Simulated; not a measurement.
BSiH$_{6}$Cl: molecular dynamics (part 1 of 4)

BSiH$_{6}$Cl, computed with RKS B3LYP-D4/def2-SVP.

It belongs to a series of runs on one base structure; here: dynamics from the highest image of the converged band. Figures and captions count atoms from 1; the log counts them from 0 in places.

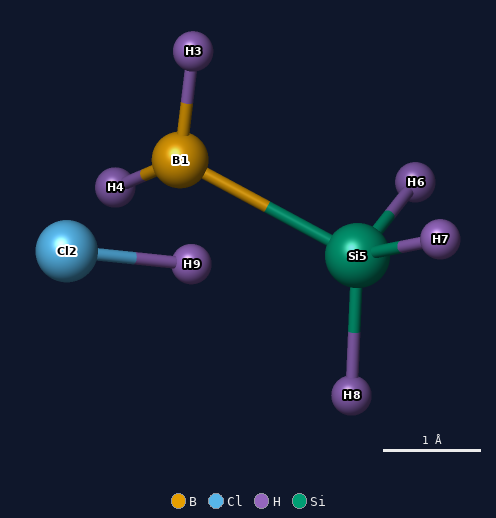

Figure 1. The structure as given in the input (ball-and-stick view, seen at a tilt; atoms are numbered from 1 in the order of the input). Bond lengths as drawn: B–H 1.20 Å, B–Si 2.09 Å, Cl–H 1.44 Å and H–Si 1.49 Å.

**Summary**

| quantity | value |
| --- | --- |
| outcome | finished |
| mean temperature over the second half | 1426 K |
| trajectory | 200 steps, 100 fs |
| ensemble | nve |
| temperature in the input | 100.0 K |
| time step | 0.5 fs |
| potential energy (last step) | −21168.5793 eV |
| mean-field energy (last step) | −21168.4147 eV |
| largest force (length of the vector) (last step) | 1.814 eV/Å |
| hardware | 1 thread of Arm Neoverse V2, 24 GiB of memory available, shared host |
| wall time | 8.2 min |
| peak memory | 0.17 GiB |

**Remarks**

So short a trajectory is not equilibrated.

**Input**
```yaml
crystal:
  periodic: [false, false, false]
  atoms:
    - { symbol: B, position_ang: [-0.163155, -0.364724, 0.197605] }
    - { symbol: Cl, position_ang: [0.316837, 0.816713, 2.06519] }
    - { symbol: H, position_ang: [0.683687, 0.023687, -0.558859] }
    - { symbol: H, position_ang: [-1.331525, -0.129972, 0.05626] }
    - { symbol: Si, position_ang: [0.14146, -2.372316, 0.682206] }
    - { symbol: H, position_ang: [-0.215729, -2.953978, -0.647808] }
    - { symbol: H, position_ang: [1.545346, -2.742475, 1.023614] }
    - { symbol: H, position_ang: [-0.769326, -2.92597, 1.725464] }
    - { symbol: H, position_ang: [0.286604, -0.559265, 1.628028] }
basis:
  gaussian: { orbitals: def2-SVP }
hamiltonian:
  xc: b3lyp
  dispersion: d4
md:
  timestep: 0.5
  n_steps: 200
  ensemble: nve
  temperature: 100.0
  initial_velocities: maxwell_boltzmann
  seed: 11896
```

Launched with:
```bash
dft run input.yaml --threads 1 --pin off --max-ram 2048MiB --backend cpu --events-out ev --progress --plain --runs-dir out
```

**The program's output**
```
Engine: dft, aarch64-unknown-linux-gnu
Functional definition: B3LYP
  parameter a0 = 0.2
  parameter ax = 0.72
  parameter ac = 0.81
  exchange = (1 - a0 - ax)*slater_x + ax*b88_x + a0*exact_x
  correlation = (1 - ac)*vwn_rpa_c + ac*lyp_c
839 factors; integrals over basis functions are off by at most 3.4e-4 eV
mean field evaluation 1: about -21165.2814 eV, gradient 2.1e1 eV
mean field evaluation 2: about -21164.8336 eV, gradient 2.4e1 eV
mean field evaluation 4: about -21166.9968 eV, gradient 1.1e0 eV
mean field evaluation 8: about -21167.0111 eV, gradient 1.8e-2 eV
mean field -21167.01106971 eV, -777.8733092965 hartree, gradient 1.5e-5 eV, S^2 0.000000; 0 other end points of the search recorded, 0 dependent functions left out
the calculation of the forces begins
reference -21167.01131593 eV, -777.8733183448 hartree; 21, 21 occupied and 59, 59 virtual orbitals, 839 factors
md step     0: t =     0.00 fs  T =   100.0 K  F+E_penalty+E_count = -21167.28122795 eV  E_kin = 0.090482 eV  conserved = -21167.19074595 eV  (24 SCF iters)
these checks for a lower state are left out or cut short: starts, cluster_reference, orbital_swaps, neighbouring_geometries, increment
839 factors; integrals over basis functions are off by at most 3.4e-4 eV
mean field evaluation 16: about -21166.9982 eV, gradient 4.3e-1 eV
mean field -21167.00980198 eV, -777.8732627080 hartree, gradient 1.3e-5 eV, S^2 0.000000; 0 other end points of the search recorded, 0 dependent functions left out
the calculation of the forces begins
reference -21167.01004821 eV, -777.8732717569 hartree; 21, 21 occupied and 59, 59 virtual orbitals, 839 factors
md step     1: t =     0.50 fs  T =    98.5 K  F+E_penalty+E_count = -21167.27987853 eV  E_kin = 0.089149 eV  conserved = -21167.19072978 eV  (23 SCF iters)
[... from here on the SCF iterations and repeated set-up lines of each step are left out, up to the last step ...]
md step     2: t =     1.00 fs  T =    94.4 K  F+E_penalty+E_count = -21167.27608595 eV  E_kin = 0.085395 eV  conserved = -21167.19069071 eV  (23 SCF iters)
md step     3: t =     1.50 fs  T =    88.2 K  F+E_penalty+E_count = -21167.27046675 eV  E_kin = 0.079831 eV  conserved = -21167.19063546 eV  (23 SCF iters)
md step     4: t =     2.00 fs  T =    81.0 K  F+E_penalty+E_count = -21167.26388902 eV  E_kin = 0.073314 eV  conserved = -21167.19057467 eV  (23 SCF iters)
md step     5: t =     2.50 fs  T =    73.8 K  F+E_penalty+E_count = -21167.25731123 eV  E_kin = 0.066793 eV  conserved = -21167.19051868 eV  (22 SCF iters)
md step     6: t =     3.00 fs  T =    67.6 K  F+E_penalty+E_count = -21167.25161802 eV  E_kin = 0.061142 eV  conserved = -21167.19047646 eV  (22 SCF iters)
md step     7: t =     3.50 fs  T =    63.0 K  F+E_penalty+E_count = -21167.24747664 eV  E_kin = 0.057022 eV  conserved = -21167.19045452 eV  (22 SCF iters)
md step     8: t =     4.00 fs  T =    60.5 K  F+E_penalty+E_count = -21167.24523513 eV  E_kin = 0.054780 eV  conserved = -21167.19045554 eV  (22 SCF iters)
md step     9: t =     4.50 fs  T =    60.1 K  F+E_penalty+E_count = -21167.24487843 eV  E_kin = 0.054400 eV  conserved = -21167.19047834 eV  (22 SCF iters)
md step    10: t =     5.00 fs  T =    61.4 K  F+E_penalty+E_count = -21167.24604701 eV  E_kin = 0.055529 eV  conserved = -21167.19051814 eV  (22 SCF iters)
md step    11: t =     5.50 fs  T =    63.6 K  F+E_penalty+E_count = -21167.24811458 eV  E_kin = 0.057548 eV  conserved = -21167.19056706 eV  (22 SCF iters)
md step    12: t =     6.00 fs  T =    66.0 K  F+E_penalty+E_count = -21167.25031272 eV  E_kin = 0.059697 eV  conserved = -21167.19061567 eV  (23 SCF iters)
md step    13: t =     6.50 fs  T =    67.7 K  F+E_penalty+E_count = -21167.25188074 eV  E_kin = 0.061226 eV  conserved = -21167.19065455 eV  (23 SCF iters)
md step    14: t =     7.00 fs  T =    68.0 K  F+E_penalty+E_count = -21167.25221374 eV  E_kin = 0.061538 eV  conserved = -21167.19067570 eV  (23 SCF iters)
md step    15: t =     7.50 fs  T =    66.7 K  F+E_penalty+E_count = -21167.25098360 eV  E_kin = 0.060308 eV  conserved = -21167.19067565 eV  (23 SCF iters)
md step    16: t =     8.00 fs  T =    63.6 K  F+E_penalty+E_count = -21167.24820281 eV  E_kin = 0.057549 eV  conserved = -21167.19065411 eV  (23 SCF iters)
md step    17: t =     8.50 fs  T =    59.2 K  F+E_penalty+E_count = -21167.24422410 eV  E_kin = 0.053609 eV  conserved = -21167.19061541 eV  (23 SCF iters)
md step    18: t =     9.00 fs  T =    54.3 K  F+E_penalty+E_count = -21167.23967042 eV  E_kin = 0.049103 eV  conserved = -21167.19056790 eV  (23 SCF iters)
md step    19: t =     9.50 fs  T =    49.5 K  F+E_penalty+E_count = -21167.23530822 eV  E_kin = 0.044788 eV  conserved = -21167.19052027 eV  (22 SCF iters)
md step    20: t =    10.00 fs  T =    45.8 K  F+E_penalty+E_count = -21167.23189797 eV  E_kin = 0.041416 eV  conserved = -21167.19048213 eV  (22 SCF iters)
md step    21: t =    10.50 fs  T =    43.8 K  F+E_penalty+E_count = -21167.23004652 eV  E_kin = 0.039586 eV  conserved = -21167.19046056 eV  (25 SCF iters)
md step    22: t =    11.00 fs  T =    43.8 K  F+E_penalty+E_count = -21167.23009837 eV  E_kin = 0.039640 eV  conserved = -21167.19045868 eV  (22 SCF iters)
md step    23: t =    11.50 fs  T =    46.0 K  F+E_penalty+E_count = -21167.23208610 eV  E_kin = 0.041611 eV  conserved = -21167.19047551 eV  (22 SCF iters)
md step    24: t =    12.00 fs  T =    50.0 K  F+E_penalty+E_count = -21167.23574627 eV  E_kin = 0.045240 eV  conserved = -21167.19050625 eV  (22 SCF iters)
md step    25: t =    12.50 fs  T =    55.3 K  F+E_penalty+E_count = -21167.24059385 eV  E_kin = 0.050050 eV  conserved = -21167.19054376 eV  (23 SCF iters)
md step    26: t =    13.00 fs  T =    61.3 K  F+E_penalty+E_count = -21167.24603507 eV  E_kin = 0.055455 eV  conserved = -21167.19058022 eV  (23 SCF iters)
md step    27: t =    13.50 fs  T =    67.3 K  F+E_penalty+E_count = -21167.25149244 eV  E_kin = 0.060885 eV  conserved = -21167.19060792 eV  (23 SCF iters)
md step    28: t =    14.00 fs  T =    72.8 K  F+E_penalty+E_count = -21167.25652003 eV  E_kin = 0.065897 eV  conserved = -21167.19062278 eV  (23 SCF iters)
md step    29: t =    14.50 fs  T =    77.6 K  F+E_penalty+E_count = -21167.26088040 eV  E_kin = 0.070258 eV  conserved = -21167.19062192 eV  (23 SCF iters)
md step    30: t =    15.00 fs  T =    81.8 K  F+E_penalty+E_count = -21167.26458260 eV  E_kin = 0.073977 eV  conserved = -21167.19060603 eV  (23 SCF iters)
md step    31: t =    15.50 fs  T =    85.4 K  F+E_penalty+E_count = -21167.26787218 eV  E_kin = 0.077294 eV  conserved = -21167.19057835 eV  (24 SCF iters)
md step    32: t =    16.00 fs  T =    89.1 K  F+E_penalty+E_count = -21167.27118295 eV  E_kin = 0.080640 eV  conserved = -21167.19054311 eV  (23 SCF iters)
md step    33: t =    16.50 fs  T =    93.5 K  F+E_penalty+E_count = -21167.27506636 eV  E_kin = 0.084560 eV  conserved = -21167.19050607 eV  (23 SCF iters)
md step    34: t =    17.00 fs  T =    99.1 K  F+E_penalty+E_count = -21167.28010751 eV  E_kin = 0.089637 eV  conserved = -21167.19047094 eV  (23 SCF iters)
md step    35: t =    17.50 fs  T =   106.6 K  F+E_penalty+E_count = -21167.28685316 eV  E_kin = 0.096411 eV  conserved = -21167.19044205 eV  (23 SCF iters)
md step    36: t =    18.00 fs  T =   116.4 K  F+E_penalty+E_count = -21167.29575253 eV  E_kin = 0.105332 eV  conserved = -21167.19042099 eV  (28 SCF iters)
md step    37: t =    18.50 fs  T =   129.0 K  F+E_penalty+E_count = -21167.30713005 eV  E_kin = 0.116722 eV  conserved = -21167.19040794 eV  (28 SCF iters)
md step    38: t =    19.00 fs  T =   144.5 K  F+E_penalty+E_count = -21167.32118611 eV  E_kin = 0.130785 eV  conserved = -21167.19040118 eV  (28 SCF iters)
md step    39: t =    19.50 fs  T =   163.2 K  F+E_penalty+E_count = -21167.33802411 eV  E_kin = 0.147626 eV  conserved = -21167.19039841 eV  (28 SCF iters, 3 dispersion substeps)
md step    40: t =    20.00 fs  T =   184.9 K  F+E_penalty+E_count = -21167.35768921 eV  E_kin = 0.167292 eV  conserved = -21167.19039757 eV  (28 SCF iters, 3 dispersion substeps)
md step    41: t =    20.50 fs  T =   209.8 K  F+E_penalty+E_count = -21167.38020264 eV  E_kin = 0.189804 eV  conserved = -21167.19039832 eV  (28 SCF iters, 3 dispersion substeps)
md step    42: t =    21.00 fs  T =   237.8 K  F+E_penalty+E_count = -21167.40557272 eV  E_kin = 0.215170 eV  conserved = -21167.19040242 eV  (24 SCF iters, 3 dispersion substeps)
md step    43: t =    21.50 fs  T =   269.0 K  F+E_penalty+E_count = -21167.43377289 eV  E_kin = 0.243359 eV  conserved = -21167.19041413 eV  (28 SCF iters, 3 dispersion substeps)
md step    44: t =    22.00 fs  T =   303.1 K  F+E_penalty+E_count = -21167.46468502 eV  E_kin = 0.274246 eV  conserved = -21167.19043900 eV  (28 SCF iters, 3 dispersion substeps)
md step    45: t =    22.50 fs  T =   339.9 K  F+E_penalty+E_count = -21167.49802222 eV  E_kin = 0.307538 eV  conserved = -21167.19048430 eV  (28 SCF iters, 3 dispersion substeps)
md step    46: t =    23.00 fs  T =   378.7 K  F+E_penalty+E_count = -21167.53324256 eV  E_kin = 0.342688 eV  conserved = -21167.19055477 eV  (28 SCF iters, 3 dispersion substeps)
md step    47: t =    23.50 fs  T =   418.7 K  F+E_penalty+E_count = -21167.56948093 eV  E_kin = 0.378827 eV  conserved = -21167.19065402 eV  (28 SCF iters, 3 dispersion substeps)
md step    48: t =    24.00 fs  T =   458.3 K  F+E_penalty+E_count = -21167.60550545 eV  E_kin = 0.414722 eV  conserved = -21167.19078351 eV  (28 SCF iters, 3 dispersion substeps)
md step    49: t =    24.50 fs  T =   496.0 K  F+E_penalty+E_count = -21167.63971195 eV  E_kin = 0.448771 eV  conserved = -21167.19094130 eV  (28 SCF iters, 3 dispersion substeps)
md step    50: t =    25.00 fs  T =   529.4 K  F+E_penalty+E_count = -21167.67017382 eV  E_kin = 0.479056 eV  conserved = -21167.19111802 eV  (28 SCF iters, 3 dispersion substeps)
md step    51: t =    25.50 fs  T =   556.5 K  F+E_penalty+E_count = -21167.69479165 eV  E_kin = 0.503496 eV  conserved = -21167.19129532 eV  (28 SCF iters, 3 dispersion substeps)
md step    52: t =    26.00 fs  T =   574.9 K  F+E_penalty+E_count = -21167.71159211 eV  E_kin = 0.520153 eV  conserved = -21167.19143877 eV  (28 SCF iters, 3 dispersion substeps)
md step    53: t =    26.50 fs  T =   583.3 K  F+E_penalty+E_count = -21167.71924024 eV  E_kin = 0.527740 eV  conserved = -21167.19150041 eV  (28 SCF iters, 3 dispersion substeps)
md step    54: t =    27.00 fs  T =   581.7 K  F+E_penalty+E_count = -21167.71773595 eV  E_kin = 0.526307 eV  conserved = -21167.19142874 eV  (28 SCF iters, 3 dispersion substeps)
md step    55: t =    27.50 fs  T =   572.4 K  F+E_penalty+E_count = -21167.70911029 eV  E_kin = 0.517913 eV  conserved = -21167.19119684 eV  (28 SCF iters, 3 dispersion substeps)
md step    56: t =    28.00 fs  T =   560.2 K  F+E_penalty+E_count = -21167.69771496 eV  E_kin = 0.506877 eV  conserved = -21167.19083780 eV  (28 SCF iters, 3 dispersion substeps)
md step    57: t =    28.50 fs  T =   551.7 K  F+E_penalty+E_count = -21167.68962598 eV  E_kin = 0.499168 eV  conserved = -21167.19045752 eV  (27 SCF iters, 3 dispersion substeps)
md step    58: t =    29.00 fs  T =   553.5 K  F+E_penalty+E_count = -21167.69098397 eV  E_kin = 0.500776 eV  conserved = -21167.19020792 eV  (28 SCF iters, 3 dispersion substeps)
md step    59: t =    29.50 fs  T =   569.7 K  F+E_penalty+E_count = -21167.70572788 eV  E_kin = 0.515517 eV  conserved = -21167.19021084 eV  (28 SCF iters, 3 dispersion substeps)
md step    60: t =    30.00 fs  T =   600.5 K  F+E_penalty+E_count = -21167.73382735 eV  E_kin = 0.543346 eV  conserved = -21167.19048183 eV  (24 SCF iters, 3 dispersion substeps)
md step    61: t =    30.50 fs  T =   641.2 K  F+E_penalty+E_count = -21167.77110584 eV  E_kin = 0.580195 eV  conserved = -21167.19091112 eV  (28 SCF iters, 3 dispersion substeps)
md step    62: t =    31.00 fs  T =   684.8 K  F+E_penalty+E_count = -21167.81090662 eV  E_kin = 0.619583 eV  conserved = -21167.19132337 eV  (28 SCF iters, 3 dispersion substeps)
md step    63: t =    31.50 fs  T =   724.1 K  F+E_penalty+E_count = -21167.84674014 eV  E_kin = 0.655169 eV  conserved = -21167.19157123 eV  (28 SCF iters, 3 dispersion substeps)
md step    64: t =    32.00 fs  T =   754.8 K  F+E_penalty+E_count = -21167.87454290 eV  E_kin = 0.682943 eV  conserved = -21167.19160001 eV  (28 SCF iters, 3 dispersion substeps)
md step    65: t =    32.50 fs  T =   776.0 K  F+E_penalty+E_count = -21167.89357284 eV  E_kin = 0.702120 eV  conserved = -21167.19145319 eV  (27 SCF iters, 3 dispersion substeps)
md step    66: t =    33.00 fs  T =   789.8 K  F+E_penalty+E_count = -21167.90583229 eV  E_kin = 0.714605 eV  conserved = -21167.19122695 eV  (28 SCF iters, 3 dispersion substeps)
md step    67: t =    33.50 fs  T =   799.7 K  F+E_penalty+E_count = -21167.91463701 eV  E_kin = 0.723620 eV  conserved = -21167.19101743 eV  (28 SCF iters, 3 dispersion substeps)
md step    68: t =    34.00 fs  T =   809.3 K  F+E_penalty+E_count = -21167.92315096 eV  E_kin = 0.732270 eV  conserved = -21167.19088062 eV  (28 SCF iters, 3 dispersion substeps)
md step    69: t =    34.50 fs  T =   820.8 K  F+E_penalty+E_count = -21167.93348545 eV  E_kin = 0.742663 eV  conserved = -21167.19082291 eV  (28 SCF iters, 3 dispersion substeps)
md step    70: t =    35.00 fs  T =   835.2 K  F+E_penalty+E_count = -21167.94651690 eV  E_kin = 0.755697 eV  conserved = -21167.19082023 eV  (28 SCF iters, 3 dispersion substeps)
md step    71: t =    35.50 fs  T =   852.5 K  F+E_penalty+E_count = -21167.96219772 eV  E_kin = 0.771358 eV  conserved = -21167.19083999 eV  (27 SCF iters, 3 dispersion substeps)
md step    72: t =    36.00 fs  T =   872.2 K  F+E_penalty+E_count = -21167.98002128 eV  E_kin = 0.789161 eV  conserved = -21167.19085999 eV  (28 SCF iters, 3 dispersion substeps)
md step    73: t =    36.50 fs  T =   893.5 K  F+E_penalty+E_count = -21167.99937391 eV  E_kin = 0.808500 eV  conserved = -21167.19087346 eV  (28 SCF iters, 3 dispersion substeps)
md step    74: t =    37.00 fs  T =   916.0 K  F+E_penalty+E_count = -21168.01970127 eV  E_kin = 0.828819 eV  conserved = -21167.19088277 eV  (28 SCF iters, 3 dispersion substeps)
md step    75: t =    37.50 fs  T =   939.2 K  F+E_penalty+E_count = -21168.04067423 eV  E_kin = 0.849785 eV  conserved = -21167.19088942 eV  (27 SCF iters, 3 dispersion substeps)
md step    76: t =    38.00 fs  T =   963.4 K  F+E_penalty+E_count = -21168.06263623 eV  E_kin = 0.871707 eV  conserved = -21167.19092923 eV  (28 SCF iters, 3 dispersion substeps)
md step    77: t =    38.50 fs  T =   986.6 K  F+E_penalty+E_count = -21168.08371338 eV  E_kin = 0.892716 eV  conserved = -21167.19099762 eV  (28 SCF iters, 3 dispersion substeps)
md step    78: t =    39.00 fs  T =  1005.8 K  F+E_penalty+E_count = -21168.10109909 eV  E_kin = 0.910064 eV  conserved = -21167.19103498 eV  (25 SCF iters, 3 dispersion substeps)
md step    79: t =    39.50 fs  T =  1021.0 K  F+E_penalty+E_count = -21168.11486799 eV  E_kin = 0.923789 eV  conserved = -21167.19107895 eV  (28 SCF iters, 3 dispersion substeps)
md step    80: t =    40.00 fs  T =  1031.6 K  F+E_penalty+E_count = -21168.12450028 eV  E_kin = 0.933393 eV  conserved = -21167.19110696 eV  (27 SCF iters, 3 dispersion substeps)
md step    81: t =    40.50 fs  T =  1037.1 K  F+E_penalty+E_count = -21168.12952814 eV  E_kin = 0.938428 eV  conserved = -21167.19110060 eV  (27 SCF iters, 3 dispersion substeps)
md step    82: t =    41.00 fs  T =  1037.8 K  F+E_penalty+E_count = -21168.13004522 eV  E_kin = 0.938998 eV  conserved = -21167.19104739 eV  (27 SCF iters, 3 dispersion substeps)
md step    83: t =    41.50 fs  T =  1034.4 K  F+E_penalty+E_count = -21168.12690913 eV  E_kin = 0.935964 eV  conserved = -21167.19094531 eV  (27 SCF iters, 3 dispersion substeps)
md step    84: t =    42.00 fs  T =  1028.9 K  F+E_penalty+E_count = -21168.12175609 eV  E_kin = 0.930950 eV  conserved = -21167.19080656 eV  (28 SCF iters, 3 dispersion substeps)
md step    85: t =    42.50 fs  T =  1023.5 K  F+E_penalty+E_count = -21168.11678631 eV  E_kin = 0.926127 eV  conserved = -21167.19065940 eV  (27 SCF iters, 3 dispersion substeps)
md step    86: t =    43.00 fs  T =  1020.9 K  F+E_penalty+E_count = -21168.11431205 eV  E_kin = 0.923770 eV  conserved = -21167.19054220 eV  (28 SCF iters, 3 dispersion substeps)
md step    87: t =    43.50 fs  T =  1023.0 K  F+E_penalty+E_count = -21168.11616374 eV  E_kin = 0.925673 eV  conserved = -21167.19049073 eV  (27 SCF iters, 3 dispersion substeps)
md step    88: t =    44.00 fs  T =  1030.7 K  F+E_penalty+E_count = -21168.12314412 eV  E_kin = 0.932622 eV  conserved = -21167.19052250 eV  (28 SCF iters, 3 dispersion substeps)
md step    89: t =    44.50 fs  T =  1043.4 K  F+E_penalty+E_count = -21168.13475166 eV  E_kin = 0.944121 eV  conserved = -21167.19063068 eV  (28 SCF iters, 3 dispersion substeps)
md step    90: t =    45.00 fs  T =  1059.3 K  F+E_penalty+E_count = -21168.14929605 eV  E_kin = 0.958513 eV  conserved = -21167.19078277 eV  (27 SCF iters, 3 dispersion substeps)
md step    91: t =    45.50 fs  T =  1075.9 K  F+E_penalty+E_count = -21168.16438876 eV  E_kin = 0.973454 eV  conserved = -21167.19093448 eV  (28 SCF iters, 3 dispersion substeps)
md step    92: t =    46.00 fs  T =  1090.4 K  F+E_penalty+E_count = -21168.17762264 eV  E_kin = 0.986578 eV  conserved = -21167.19104479 eV  (28 SCF iters, 3 dispersion substeps)
md step    93: t =    46.50 fs  T =  1100.9 K  F+E_penalty+E_count = -21168.18720691 eV  E_kin = 0.996118 eV  conserved = -21167.19108857 eV  (27 SCF iters, 3 dispersion substeps)
md step    94: t =    47.00 fs  T =  1106.6 K  F+E_penalty+E_count = -21168.19236954 eV  E_kin = 1.001309 eV  conserved = -21167.19106092 eV  (28 SCF iters, 3 dispersion substeps)
md step    95: t =    47.50 fs  T =  1107.9 K  F+E_penalty+E_count = -21168.19345394 eV  E_kin = 1.002480 eV  conserved = -21167.19097438 eV  (28 SCF iters, 3 dispersion substeps)
md step    96: t =    48.00 fs  T =  1106.2 K  F+E_penalty+E_count = -21168.19174419 eV  E_kin = 1.000893 eV  conserved = -21167.19085110 eV  (28 SCF iters, 3 dispersion substeps)
md step    97: t =    48.50 fs  T =  1103.4 K  F+E_penalty+E_count = -21168.18912105 eV  E_kin = 0.998403 eV  conserved = -21167.19071824 eV  (25 SCF iters, 3 dispersion substeps)
md step    98: t =    49.00 fs  T =  1101.9 K  F+E_penalty+E_count = -21168.18765027 eV  E_kin = 0.997051 eV  conserved = -21167.19059900 eV  (27 SCF iters, 3 dispersion substeps)
md step    99: t =    49.50 fs  T =  1103.7 K  F+E_penalty+E_count = -21168.18920558 eV  E_kin = 0.998694 eV  conserved = -21167.19051171 eV  (23 SCF iters, 3 dispersion substeps)
```
